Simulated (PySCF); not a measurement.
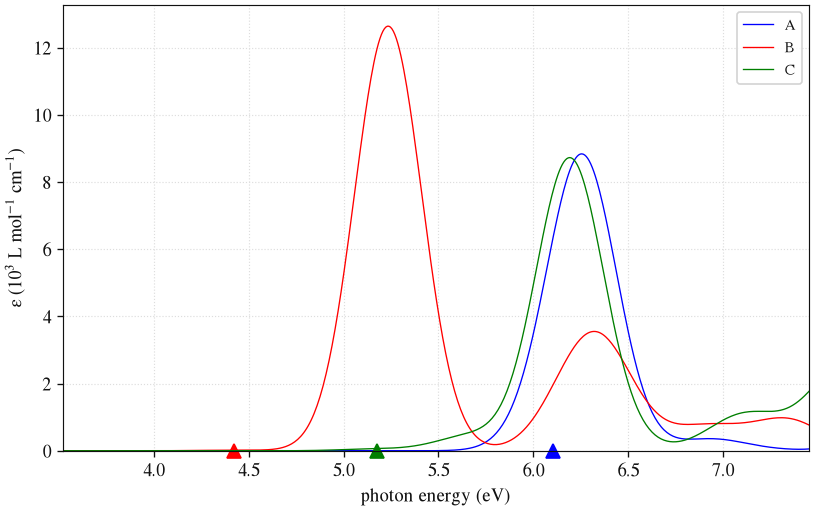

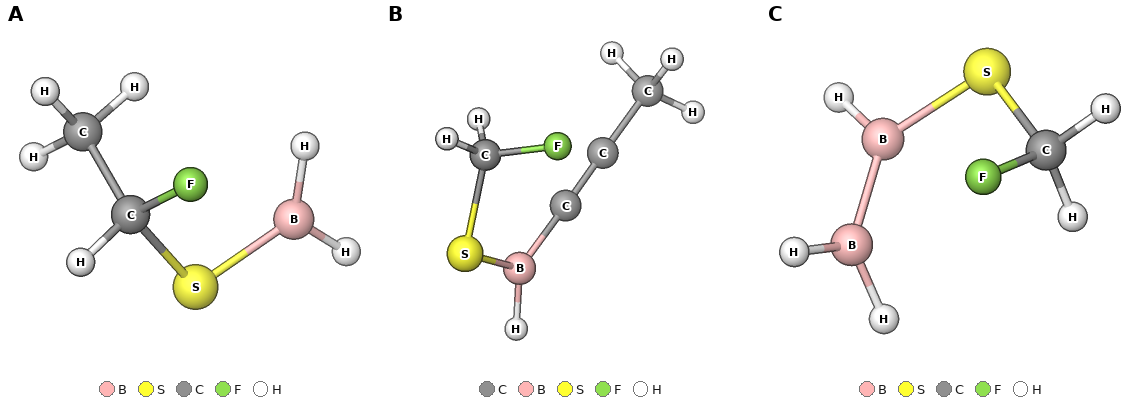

Related molecules: A is C₂H₆BFS, SMILES BS[C@H](C)F; B is C₄H₆BFS, SMILES CC#CBSCF; C is CH₅B₂FS, SMILES BBSCF. Vertical TDDFT absorption, ωB97X-D/def2-SVPD with PySCF, at a GFN2-xTB geometry (no frequency check); Gaussians of 1/e half-width 0.25 eV, triangles mark S1, and the range ends where the computed states of one molecule run out.

Question: How does the lowest singlet move?

Answer: A: 6.10 eV (f = 0.017, mainly HOMO−1 → LUMO (75 %)); B: 4.42 eV (f = 0.000, mainly HOMO−1 → LUMO (74 %)); C: 5.17 eV (f = 0.001, mainly HOMO−1 → LUMO (81 %)). From A to B it shifts 1.68 eV to the red. From A to C it shifts 0.93 eV to the red.

Question: And the brightest state of each within the range drawn?

Answer: A: S2 at 6.27 eV, f = 0.13; B: S2 at 5.24 eV, f = 0.20; C: S4 at 6.19 eV, f = 0.13.

Caveats, for all or some of the runs: core orbitals are frozen in the response; one conformer of a flexible molecule; the tight-binding geometry is rougher than a DFT one and adds to the error.

Timing: 3 timed runs behind this (TDDFT wB97X-D/def2-SVPD; inputs of 10 to 13 atoms) took 17 to 33 s of wall time each, on one thread of Arm Neoverse V1. The hosts were shared with other jobs, which can slow a run.
